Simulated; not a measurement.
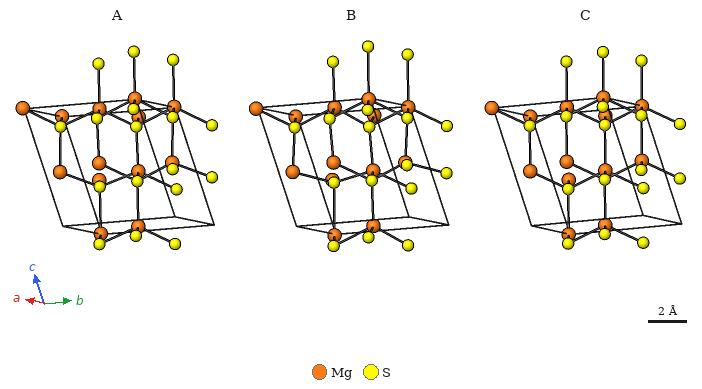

3 geometries from one relaxation of crystalline MgS (built on the zincblende type), in shuffled order. The picture is a ball-and-stick view of the cell of the calculation, reduced to other axes, seen from a free direction. Lengths and directions refer to the drawn axes.

Case: shaken.

The calculation used an electronic-structure code, DFT, PBEsol, plane waves, PAW. Settings: plane-wave cutoff 420 eV; k-point mesh 6 × 6 × 6; occupations fermi dirac; smearing width 0.05 eV; no spin polarisation; cell and atoms relaxed; force threshold 0.01 eV/Å; at most 120 steps.

Question: Put them in the order of the run, from the start to the converged end.

Answer: B, A, C. They are steps 0, 1, 4, at +94.5 meV per atom, +18.5 meV per atom relative to the last. The atom that moves furthest relative to the cell is an S atom (0.33 Å along [−1 −1 −3]). Largest moves by element: S 0.33 Å, Mg 0.16 Å. The drawn cell changes as follows: a 4.018 → 3.996 Å (−0.6 %), b 6.929 → 6.923 Å (−0.1 %), c 6.983 → 6.923 Å (−0.9 %), α 110.0° → 109.5°, β 90.4° → 90.1°, γ 91.6° → 90.1°; the volume changes by −1.1 %. Near-neighbour distances that change, for instance: Mg–S 2.830 → 2.447 Å, Mg–S 2.623 → 2.447 Å, Mg–S 2.277 → 2.447 Å, Mg–S 2.312 → 2.447 Å. Bond angles that change, for instance: S–Mg–S 95.0° → 109.4°, S–Mg–S 96.4° → 109.4°, S–Mg–S 120.9° → 109.4°. Within 0.06 Å the space group is P1 at the start and F-43m at the end; at a tighter tolerance small leftover displacements or strains of the cell lower it. Over 3 accepted moves (4 points after the start) the energy falls by 94.5 meV per atom. Largest force component: 1.4 eV/Å at the start, 0.00086 eV/Å at the end. The pressure goes from 0.40 to 0.01 GPa. The SCF was repeated once at an unchanged geometry on a basis and grid sized afresh for the cell, which shifted the energy by less than 0.05 meV per atom at most.

The PBEsol relaxation behind this (8 atoms in its input) needed 69 s on 2 threads of Intel Xeon 6975P-C (Granite Rapids), with a peak memory of 0.84 GiB. Command: `dft run input.yaml --threads 2 --pin off --max-ram 2211MiB --backend cpu --events-out ev --progress --plain --runs-dir out`. The host was shared, so the time is rough. The program was a development build.
